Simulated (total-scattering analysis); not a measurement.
# Heating diamond-type Si: what happens to the pair distribution function

512 atoms of diamond-type Si were heated step by step at zero pressure. The method: classical molecular dynamics, Stillinger-Weber potential (Stillinger and Weber, Phys. Rev. B 31, 5262 (1985)). On the left stands the X-ray G(r) at three temperatures, each an average over 5.2 ps, on the right the mean square displacement along one direction.

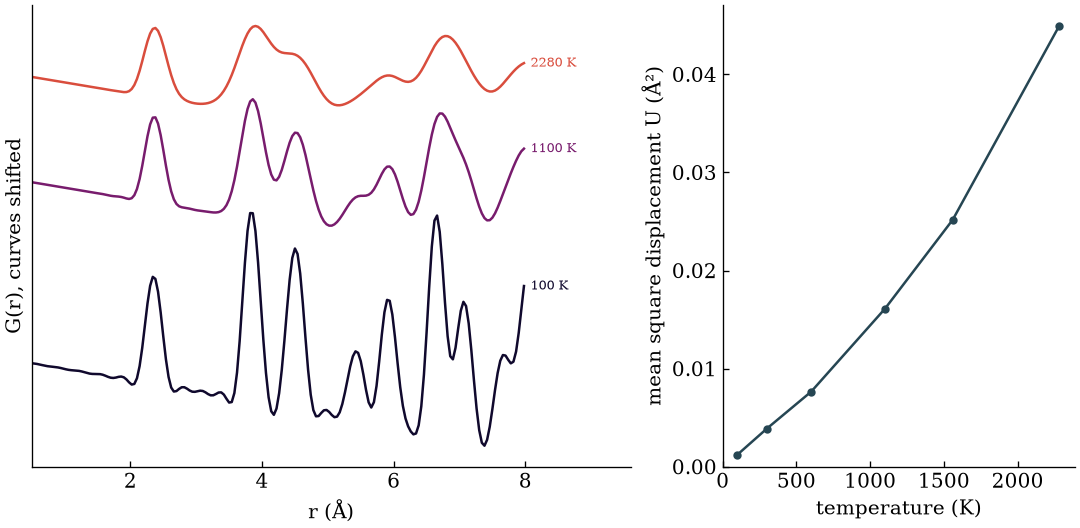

The peaks of G(r) are the distances between atoms; small ripples between them can come from the limited range of Q. Heating makes them wider and lower, since every atom swings further: U of Si grows from 0.0039 Å² at 300 K to 0.045 Å² at 2280 K. Over that range T rises 7.6-fold and U 11.5-fold, more than in proportion, since the vibrations aren't quite harmonic. The motion is classical, so U goes to zero with the temperature; real atoms keep their zero-point motion. None of the runs shown melted in its few picoseconds. A small perfect crystal without a surface can be heated well beyond its melting point before it melts.

Values given without a source come from calculations.

Measured cost: 48 s on 1 thread of Intel Xeon Platinum 8259CL at 2.50GHz (Skylake/Cascade Lake), shared host (LAMMPS, dynamics of 58003 steps in all, Si, 512 atoms).
